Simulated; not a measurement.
# Simulated STM of 1T-MgI2, 2 layers, AB

Wanted: filled- and empty-state images of 1T-MgI2, 2 layers, AB.

Method: plane-wave DFT, r2SCAN-D4, built-in PAW, in the first sound run; inputs show where later runs differ.

## (1) Starting point

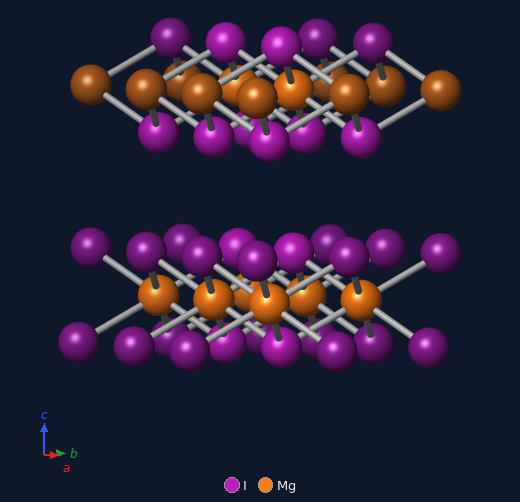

The cell as given, from the side, with the c axis up (iodine pink, magnesium orange). 2×1×1 cells are drawn. Some periodic images of atoms are drawn too.

The cell holds 6 atoms: 4 I and 2 Mg. Cell: a = 4.200 Å, b = 4.200 Å, c = 47.984 Å, α = 90.0°, β = 90.0°, γ = 120.0°. Vacuum lies along c.

## (2) Relaxing the slab

The starting cell is a guess, so the in-plane lattice and the atoms are relaxed first, with the slab cut off from its images along the normal.

input.yaml reads:

```yaml
crystal:
  lattice:
    - [4.2, 0.0, 0.0]
    - [-2.1, 3.6373066959, 0.0]
    - [0.0, 0.0, 47.9842071707]
  atoms:
    - { symbol: I, position: [0.6666666667, 0.3333333333, 0.4115937548] }
    - { symbol: Mg, position: [0.0, 0.0, 0.4386037206] }
    - { symbol: I, position: [0.3333333333, 0.6666666667, 0.4656136863] }
    - { symbol: I, position: [0.0, 0.0, 0.5343863137] }
    - { symbol: Mg, position: [0.3333333333, 0.6666666667, 0.5613962794] }
    - { symbol: I, position: [0.6666666667, 0.3333333333, 0.5884062452] }
  periodic: [true, true, false]
kpoints:
  mp_grid: { grid: [8, 8, 1] }
hamiltonian:
  xc: r2scan
  dispersion: d4
scf:
  occupations: { method: fermi_dirac, width: 0.05 }
  convergence: { dr2_threshold: 1.0e-09 }
relax:
  f_tol: 0.015
  max_steps: 90
  cell: {}
output:
  write_potential: true
  write_density: true
  volumetric_format: npy
```

Started as:

```bash
> dft run input.yaml --threads 4 --pin off --max-ram 6144MiB --backend cpu --events-out ev --progress --plain --runs-dir out
```

Numbers of over 12 decimals in the logs are rounded to 6 here.

The log of the run:

```text
Warning: relax.cell: scf.convergence.dr2_threshold = 1e-9 eV is looser than the 1.75610142597e-10 eV advised for a relaxation that steers and ends on the stress (1e-10 eV for each atom of the cell: 6, times the square of relax.cell.stress_2d_tol = 0.05 N/m over 18.5 Å (the atoms' height at the walk's start and 5 Å past either face), 2.705e-2 GPa, over a crystal's default 0.05). What an SCF threshold leaves in a stress goes as its square root, and in the free energy as the threshold itself, and one threshold admits the most on a small cell: [figures from the program's tests cut] Set scf.convergence.dr2_threshold to 1.75610142597e-10 eV or tighter. [rest of the remark cut]
Engine: dft, aarch64-unknown-linux-gnu
Pseudopotentials: kind: paw
Pseudopotential: I, paw, valence charge 17, recommended cutoff 500 eV (meta_gga), I.paw
Pseudopotential: Mg, paw, valence charge 10, recommended cutoff 500 eV (meta_gga), Mg.paw
Functional definition: r2SCAN
  parameter k0 = 0.174
  parameter k1 = 0.065
  parameter a1 = 4.9479
  exchange = r2scan_x(k0 = k0, k1 = k1, a1 = a1)
  correlation = r2scan_c
Crystal: 6 atoms, lattice volume = 733.040 Å³
Basis set: ecut = 500 eV, 18745 PW (Γ), exchange–correlation on 128×128×1440 points (64 copies of the dense FFT grid, shifted against one another)
Bands: 53, of which v1, the nominal top of the filled ones, is band 44 counted from 1 (43 counted from 0)
Symmetry: 12 space group operations
Space group: P-3m1 (ITA 164), of the structure as read, at distance tolerance 9.0e-5 Å
k-points: 10 of 64
Non-local potential: I, projectors of the file, l = 0: 2, l = 1: 2, l = 2: 2, l = 3: 2
Non-local potential: Mg, projectors of the file, l = 0: 3, l = 1: 2, l = 2: 1
PAW form: soft (Blöchl's): semilocal exchange-correlation on the pseudo side does not see the compensation charge
PAW frozen core: I, regenerated for the run's functional (the file was generated under x = pbe(κ = 0.804, μ = 0.219515), c = pbe(β = 0.066725))
PAW frozen core: Mg, regenerated for the run's functional (the file was generated under x = pbe(κ = 0.804, μ = 0.219515), c = pbe(β = 0.066725))
PAW one-centre angular grid: I, 590 points (default); XC on 160 Gauss nodes
PAW one-centre angular grid: Mg, 302 points (default); XC on 224 Gauss nodes
Initial density: superposition of atomic densities (neutral atoms: chi_scale 0, normalization atom), corrected by the library's trained network
Initial wavefunctions: pseudopotential atomic-orbital guess
Functional: x = r2scan, c = r2scan; τ floored in thin density (d = 2e-4 eV/Å³)
SCF iter   1: F=—  HF=-33970.959628 eV  |F-HF|=—  |Δ(HF+E_count)|=         —  Δρ=2.17e-3  dr2=1.88e-2  dr2_τ=8.92e-3  ethr=1.77e-3  ⟨swp⟩=20.6  Hψ=3769  notcnv=0  defer=9
preconditioner: auto → Resta (q_TF=auto, 1.916 Å⁻¹)  ε∞=1.5  [insulator: Δε(μ)=3.500 eV  Ē_g=11.163 eV  σ=0.050 eV  W_gap=1.00  n_scr=106 (ndim 8)  ℏωp=7.8 eV  f_vac=0.744  D(μ)=0.00/eV (n_scr^D=0)  ε∞_Penn≈1.5  vacuum switching on, ρ_ref=9.0e-3 e/Å³]
SCF iter   2: F=—  HF=-33971.077743 eV  |F-HF|=—  |Δ(HF+E_count)|=   1.18e-1  Δρ=9.77e-4  dr2=7.02e-3  dr2_τ=9.91e-5  ethr=2.13e-5  ⟨swp⟩=4.4  Hψ=1438  notcnv=0  defer=37
SCF iter   3: F=—  HF=-33971.078010 eV  |F-HF|=—  |Δ(HF+E_count)|=   2.66e-4  Δρ=2.71e-4  dr2=1.04e-3  dr2_τ=2.47e-5  ethr=7.98e-6  ⟨swp⟩=3.9  Hψ=1166  notcnv=0  defer=37
SCF iter   4: F=—  HF=-33971.078099 eV  |F-HF|=—  |Δ(HF+E_count)|=   8.90e-5  Δρ=1.24e-4  dr2=3.35e-4  dr2_τ=4.65e-6  ethr=1.18e-6  ⟨swp⟩=3.0  Hψ=1054  notcnv=0  defer=37
SCF iter   5: F=—  HF=-33971.078064 eV  |F-HF|=—  |Δ(HF+E_count)|=   3.48e-5  Δρ=4.76e-5  dr2=1.01e-5  dr2_τ=3.99e-7  ethr=3.80e-7  ⟨swp⟩=3.2  Hψ=824  notcnv=0  defer=37
SCF iter   6: F=—  HF=-33971.078076 eV  |F-HF|=—  |Δ(HF+E_count)|=   1.23e-5  Δρ=1.62e-5  dr2=3.43e-6  dr2_τ=7.63e-8  ethr=1.15e-8  ⟨swp⟩=4.0  Hψ=1292  notcnv=0  defer=37
SCF iter   7: F=—  HF=-33971.078165 eV  |F-HF|=—  |Δ(HF+E_count)|=   8.94e-5  Δρ=3.18e-6  dr2=9.83e-8  dr2_τ=2.34e-9  ethr=3.89e-9  ⟨swp⟩=3.6  Hψ=1087  notcnv=0  defer=37
SCF iter   8: F=—  HF=-33971.078166 eV  |F-HF|=—  |Δ(HF+E_count)|=   2.69e-7  Δρ=7.17e-7  dr2=7.18e-9  dr2_τ=1.22e-10  ethr=1.12e-10  ⟨swp⟩=3.1  Hψ=778  notcnv=0  defer=37
SCF iter   9: F=-33971.078166 eV  HF=-33971.078166 eV  |F-HF|=2.55e-9  |Δ(HF+E_count)|=   3.34e-8  Δρ=2.04e-7  dr2=5.10e-10  dr2_τ=9.56e-12  ethr=1.14e-12  ⟨swp⟩=12.7  Hψ=3532  notcnv=0
SCF 1 converged in 9 iterations: F = -33971.078166 eV  dr2 = 5.10e-10
  greatest PAW one-centre occupation: 1.000 electrons in one spin orbital (limit 2), on the Mg atom at site 4 (counted from 0), in its partial waves of l = 0
relax step   1: F+E_penalty+E_count = -33971.07816570 eV  Δ(F+E_penalty+E_count) = +0.000e0 eV  max|allowed force component| = 2.453e0 eV/Å  Δτ_max = 0.0000 Å  P = +9.226 N/m  Ω = 733.040 Å³  fix = [c, alpha, beta]  reactions: c +0.000 N/m  (9 SCF iters, accepted)
Crystal: 6 atoms, lattice volume = 742.655 Å³
Basis set: ecut = 500 eV, 18985 PW (Γ), exchange–correlation on 128×128×1440 points (64 copies of the dense FFT grid, shifted against one another)
Initial density: handed on by an earlier stage of this run
Initial wavefunctions: those handed on with the density
iter 1 solved again at ethr=1.24e-4 eV; its pass at ethr=3.10e-3 eV (dr2=1.09e-1 eV) is discarded
SCF iter   1: F=—  HF=-33971.929596 eV  |F-HF|=—  |Δ(HF+E_count)|=         —  Δρ=2.92e-3  dr2=1.05e-1  dr2_τ=9.91e-1  ethr=1.24e-4  ⟨swp⟩=4.9  Hψ=3816  notcnv=0  defer=4
preconditioner: auto → Resta (q_TF=auto, 1.912 Å⁻¹)  ε∞=1.5  [insulator: Δε(μ)=3.434 eV  Ē_g=10.777 eV  σ=0.050 eV  W_gap=1.00  n_scr=106 (ndim 8)  ℏωp=7.7 eV  f_vac=0.737  D(μ)=0.00/eV (n_scr^D=0)  ε∞_Penn≈1.5  vacuum switching on, ρ_ref=8.4e-3 e/Å³]
SCF iter   2: F=—  HF=-33972.274946 eV  |F-HF|=—  |Δ(HF+E_count)|=   3.45e-1  Δρ=1.75e-3  dr2=3.36e-2  dr2_τ=6.13e-4  ethr=1.20e-4  ⟨swp⟩=7.3  Hψ=1484  notcnv=0  defer=12
SCF iter   3: F=—  HF=-33972.269460 eV  |F-HF|=—  |Δ(HF+E_count)|=   5.49e-3  Δρ=9.80e-4  dr2=4.99e-3  dr2_τ=1.05e-4  ethr=3.82e-5  ⟨swp⟩=3.6  Hψ=1013  notcnv=0  defer=17
SCF iter   4: F=—  HF=-33972.271718 eV  |F-HF|=—  |Δ(HF+E_count)|=   2.26e-3  Δρ=3.50e-4  dr2=2.34e-3  dr2_τ=2.61e-5  ethr=5.67e-6  ⟨swp⟩=3.0  Hψ=1093  notcnv=0  defer=21
SCF iter   5: F=—  HF=-33972.271287 eV  |F-HF|=—  |Δ(HF+E_count)|=   4.31e-4  Δρ=1.35e-4  dr2=3.32e-4  dr2_τ=1.49e-6  ethr=2.66e-6  ⟨swp⟩=3.0  Hψ=1026  notcnv=0  defer=21
SCF iter   6: F=—  HF=-33972.271239 eV  |F-HF|=—  |Δ(HF+E_count)|=   4.82e-5  Δρ=2.69e-5  dr2=6.34e-6  dr2_τ=1.13e-7  ethr=3.77e-7  ⟨swp⟩=3.0  Hψ=904  notcnv=0  defer=23
[...]
SCF 3 converged in 9 iterations: F = -33972.536572 eV  dr2 = 5.44e-10
relax step   3: F+E_penalty+E_count = -33972.53657239 eV  Δ(F+E_penalty+E_count) = -2.653e-1 eV  max|allowed force component| = 4.287e-1 eV/Å  Δτ_max = 0.1941 Å  P = +0.474 N/m  Ω = 746.129 Å³  energy of the carried Pulay correction = -5.877e-4 eV  fix = [c, alpha, beta]  reactions: c +0.000 N/m  (9 SCF iters, accepted)
[...]
relax step   4: F+E_penalty+E_count = -33972.66931991 eV  Δ(F+E_penalty+E_count) = -1.327e-1 eV  max|allowed force component| = 1.863e-1 eV/Å  Δτ_max = 0.2000 Å  P = -0.017 N/m  Ω = 736.621 Å³  energy of the carried Pulay correction = -1.618e-4 eV  fix = [c, alpha, beta]  reactions: c -0.000 N/m  (9 SCF iters, accepted)
[...]
relax step   5: F+E_penalty+E_count = -33972.72778084 eV  Δ(F+E_penalty+E_count) = -5.846e-2 eV  max|allowed force component| = 3.071e-2 eV/Å  Δτ_max = 0.2000 Å  P = -0.035 N/m  Ω = 725.156 Å³  energy of the carried Pulay correction = +3.591e-4 eV  fix = [c, alpha, beta]  reactions: c -0.000 N/m  (9 SCF iters, accepted)
[...]
relax step   6: F+E_penalty+E_count = -33972.73710202 eV  Δ(F+E_penalty+E_count) = -9.321e-3 eV  max|allowed force component| = 1.317e-2 eV/Å  Δτ_max = 0.1124 Å  P = -0.064 N/m  Ω = 723.467 Å³  energy of the carried Pulay correction = +4.365e-4 eV  fix = [c, alpha, beta]  reactions: c -0.000 N/m  (9 SCF iters, accepted)
[...]
relax step   7: F+E_penalty+E_count = -33972.73755826 eV  Δ(F+E_penalty+E_count) = -4.562e-4 eV  max|allowed force component| = 4.789e-3 eV/Å  Δτ_max = 0.0188 Å  P = +0.039 N/m  Ω = 720.828 Å³  energy of the carried Pulay correction = +5.578e-4 eV  fix = [c, alpha, beta]  reactions: c +0.000 N/m  (9 SCF iters, accepted)
Initial wavefunctions: pseudopotential atomic-orbital guess (no wavefunctions were taken with the density)
iter 1 solved again at ethr=4.33e-6 eV; its pass at ethr=3.10e-3 eV (dr2=3.81e-3 eV) is discarded
SCF iter   1: F=—  HF=-33972.736962 eV  |F-HF|=—  |Δ(HF+E_count)|=         —  Δρ=9.65e-6  dr2=9.79e-8  dr2_τ=2.56e-7  ethr=4.33e-6  ⟨swp⟩=4.9  Hψ=5198  notcnv=0
eigensolver tolerance schedule: the retry pair's looser diagonalisation over-reported the residual by 38934.17 of it (diagonalisation noise at an unbounded share of the residual, at the tolerance the schedule requests for it); recorded, not acted on — ethr = c·dr2/N_el stays at c = 1.0e-1
preconditioner: auto → Resta (q_TF=auto, 1.922 Å⁻¹)  ε∞=1.5  [insulator: Δε(μ)=4.113 eV  Ē_g=10.673 eV  σ=0.050 eV  W_gap=1.00  n_scr=106 (ndim 8)  ℏωp=7.8 eV  f_vac=0.708  D(μ)=0.00/eV (n_scr^D=0)  ε∞_Penn≈1.5  vacuum switching on, ρ_ref=8.3e-3 e/Å³]
SCF iter   2: F=—  HF=-33972.737062 eV  |F-HF|=—  |Δ(HF+E_count)|=   1.00e-4  Δρ=4.59e-6  dr2=2.52e-8  dr2_τ=9.87e-9  ethr=1.11e-10  ⟨swp⟩=6.0  Hψ=1778  notcnv=0
SCF iter   3: F=—  HF=-33972.737062 eV  |F-HF|=—  |Δ(HF+E_count)|=   6.80e-8  Δρ=2.27e-6  dr2=3.96e-9  dr2_τ=2.49e-9  ethr=2.86e-11  ⟨swp⟩=3.4  Hψ=984  notcnv=0
SCF iter   4: F=—  HF=-33972.737062 eV  |F-HF|=—  |Δ(HF+E_count)|=   2.10e-8  Δρ=9.43e-7  dr2=2.24e-9  dr2_τ=4.38e-10  ethr=1.14e-12  ⟨swp⟩=24.3  Hψ=4238  notcnv=0
SCF iter   5: F=-33972.737063 eV  HF=-33972.737063 eV  |F-HF|=1.96e-10  |Δ(HF+E_count)|=   3.07e-9  Δρ=2.65e-7  dr2=1.07e-10  dr2_τ=3.50e-11  ethr=1.14e-12  ⟨swp⟩=8.3  Hψ=3046  notcnv=0
SCF 8 converged in 5 iterations: F = -33972.737063 eV  dr2 = 1.07e-10
relax step   8: F+E_penalty+E_count = -33972.73706250 eV  Δ(F+E_penalty+E_count) = +4.958e-4 eV  max|allowed force component| = 4.745e-3 eV/Å  Δτ_max = 0.0000 Å  P = +0.034 N/m  Ω = 720.828 Å³  fix = [c, alpha, beta]  reactions: c +0.000 N/m  stress off target by 3.45e-2 N/m on what of the cell is left free  SCF on the basis re-selected at this cell (its energy is not comparable with the rows above)  (5 SCF iters)
basis re-selected at this cell: Δ(F+E_penalty+E_count) = +4.958e-4 eV, ΔP = -0.005 N/m vs the last step (what re-selecting the basis moved, of the pressure what is left beyond the Pulay correction that the steps carried, after the strain that the cell walked since its last selection, with what the two solves' SCF thresholds leave and, on support functions, any second-order correction that the steps lacked; it is no m [...]
WARN: The output density's exchange-correlation potential varies sharply where the density is thin. Do not read a vacuum level from v_tot or v_xc, or from such a field of the output density. On a cell that repeats whose density bears no net charge and no dipole along the vacuum's axis use v_es (v_loc + v_h of the components); under efield.dipole_correction with no amplitude use v_es + v_field, which holds any externa [...]
SCF converged after 5 iterations
Free energy (F): -33972.737063 eV
Harris-Foulkes:  -33972.737063 eV  (|F-HF|=1.96e-10)
Internal energy: -33972.737063 eV  (E = F + TS)
E sigma→0 (E₀):  -33972.737063 eV
Fermi energy:    -4.651103 eV
--- Per-component energies (eV) ---
  E_band       = -3326.532254
  E_kinetic    = 906.189122
  E_local      = -365915.628425  (includes V_loc(G=0)·N_el)
  E_nonlocal   = -169.798143
  E_hartree    = 182127.764357
  E_xc         = -538.133035
  E_vxc        = -637.586673  (∫ρ·V_xc dr)
  E_paw        = -19950.649712  (= ΣΔE_a)
  E_vpaw       = -1803.135308  (= ΣTr[D̂ρ^β])
  E_aug_tail   = -0.000122  (compensation charges beyond the density's cutoff)
  E_vtau       = 37.896444  (kinetic-family band-sum trace: ∫τ·v_τ [+ j·A + Jᵃ·Aᵃ] dr)
  E_ewald      = 169567.778886
  E_disp       = -0.499786  (pairwise vdW)
  E_core_change = 0.239796  (= ΣΔE_core)
  E_smearing   = -0.000000  (= −TS)
  E_closure    = -0.000000  (closes the sum)
  Σ components = -33972.737063   (vs F -33972.737063, Δ=0.00e0)
--- Forces (eV/Å), atoms counted from 1 ---
  atom   1  I      0.00000000    -0.00000000    -0.00123974
  atom   2  Mg    -0.00000000    -0.00000000     0.00188318
  atom   3  I      0.00000000     0.00000000    -0.00474467
  atom   4  I      0.00000000    -0.00000000     0.00474467
  atom   5  Mg     0.00000000     0.00000000    -0.00188318
  atom   6  I      0.00000000     0.00000000     0.00123974
  max |Σ_I F_I| component: 4.55e-18 eV/Å
--- 2D stress c σ (N/m, compression-positive) ---
        0.034466       0.000000       0.000000
       -0.000000       0.034466       0.000000
        0.000000       0.000000       0.000000
  P = ½ c Tr σ = 0.0345 N/m
--- Band table (eV; the first three rows and the last of 10) ---
  k-point 0: bands = [... 40 lower, -6.7756, -6.7756, -6.7277, -6.7277, -1.9708 (-1.9708°), -1.5267 (-1.5267°), -1.1623 (-1.1623°), -1.0763 (-1.0763°), ... 5 higher]
  k-point 1: bands = [... 40 lower, -7.1808, -6.9494, -6.8265, -6.7659, -1.4720 (-1.4720°), -1.1884 (-1.1884°), -0.6531 (-0.6531°), -0.5152 (-0.5152°), ... 5 higher]
  k-point 2: bands = [... 40 lower, -7.3911, -7.0401, -6.9998, -6.9183, -1.6202, -1.5061, -0.5684 (-0.5684°), -0.2264 (-0.2265°), ... 5 higher]
  k-point 9: bands = [... 40 lower, -7.6250, -7.6191, -7.4284, -7.3531, -1.7641, -1.5774, -0.1233, 0.2218, ... 5 higher]
  ° read free of the cell's end (the report's vacuum.weakly_bound_levels)
--- Relaxed structure (7 steps of the walk, 7 accepted, 1 SCFs on fresh bases) ---
  F+E_penalty+E_count = -33972.73706250 eV   max|allowed force component| = 4.745e-3 eV/Å   (the final SCF, on the basis selected at the relaxed cell)
  cell:  # Å, volume = 720.8277 Å³
    - [4.164868, 0, 0]
    - [-2.082434, 3.606882, 0]
    - [0, 0, 47.9842071707]
  atoms:
    - { symbol: I, position: [0.666667, 0.333333, 0.392413] }
    - { symbol: Mg, position: [-1.450593552716854e-17, 0, 0.427167] }
    - { symbol: I, position: [0.333333, 0.666667, 0.461928] }
    - { symbol: I, position: [4.675010573380315e-18, 0, 0.538072] }
    - { symbol: Mg, position: [0.333333, 0.666667, 0.572833] }
    - { symbol: I, position: [0.666667, 0.333333, 0.607587] }
```

Run time: 2.1 min. Hardware: 4 threads of Arm Neoverse V2, shared host; peak memory 2.8 GiB.

Relaxation path:

```
step  energy less that of the first step (eV)  largest force component (eV/Å)  volume (Å³)
   1                                   0.0000                          2.4526       733.04
   2                                  -1.1932                          0.9339       742.65
   3                                  -1.4584                          0.4287       746.13
   4                                  -1.5912                          0.1863       736.62
   5                                  -1.6496                          0.0307       725.16
   6                                  -1.6589                          0.0132       723.47
   7                                  -1.6594                          0.0048       720.83
  8*                                  -1.6589                          0.0047       720.83
```

Relaxation steps marked * repeat the geometry before them on a plane-wave basis chosen anew for their cell, so energy and pressure can jump there.

The run keeps the 12 symmetry operations that it works with, so distortions that break them were not tested.

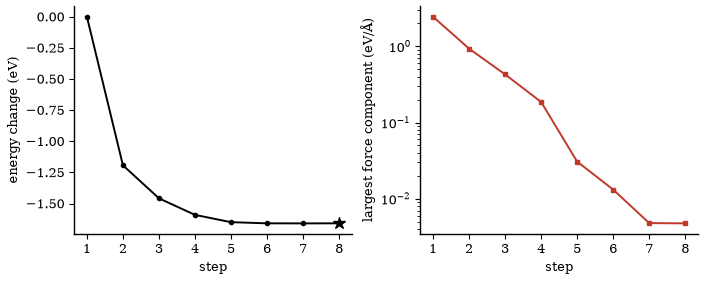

Energy and largest force along the relaxation. Stars mark steps on a basis chosen anew.

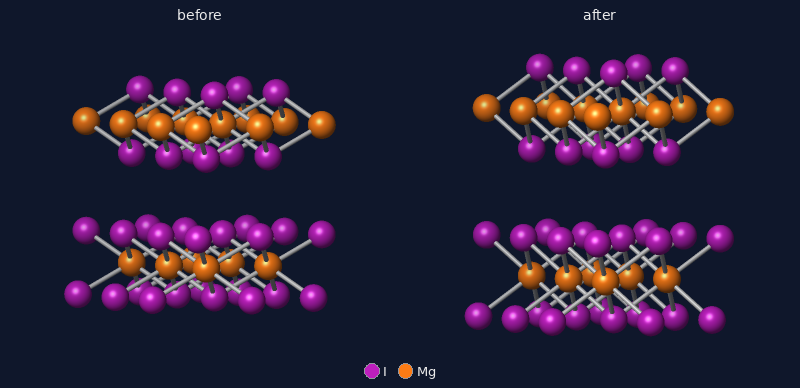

The structure before and after the relaxation, drawn at the same scale.

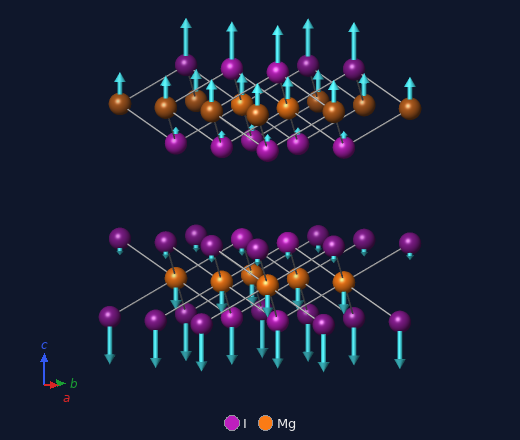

Displacements in the relaxation, exaggerated, measured against the changing cell; the longest in the cell stands for 0.92 Å. 2×1×1 cells are drawn. Some periodic images of atoms are drawn too.

```
cell as run  before  after  change
      a (Å)   4.200  4.165  -0.8 %
      b (Å)   4.200  4.165  -0.8 %
```

The atoms that moved most (Å, along periodic axes as changes of fractional coordinates times the final cell, across vacuum about the mean position):

```
atom     dx     dy      dz  length
  I6  0.000  0.000   0.920   0.920
  I1  0.000  0.000  -0.920   0.920
 Mg2  0.000  0.000  -0.549   0.549
 Mg5  0.000  0.000   0.549   0.549
  I4  0.000  0.000   0.177   0.177
  I3  0.000  0.000  -0.177   0.177
```

The relaxed structure:

```xyz
6
Lattice="4.1649 0.0000 0.0000 -2.0824 3.6069 0.0000 0.0000 0.0000 47.9842" Properties=species:S:1:pos:R:3
I     2.0824    1.2023   18.8296
Mg    0.0000    0.0000   20.4973
I     0.0000    2.4046   22.1652
I     0.0000    0.0000   25.8190
Mg    0.0000    2.4046   27.4869
I     2.0824    1.2023   29.1546
```

This step gave:

```
gap on the k-mesh : 4.113 eV
```

The lattice constant a goes from 4.200 to 4.165 Å.

(Continued in part 2 of 3.)

[Logs are printed without paths, hosts, clocks, repeated set-up lines and the standing remarks that a program may print on its own settings, such as how far it seeks lower states.]

[Hosts, paths, dates, database ids (printed as entryN), source tags and the programs' standing remarks are cut or masked in the printed files.]
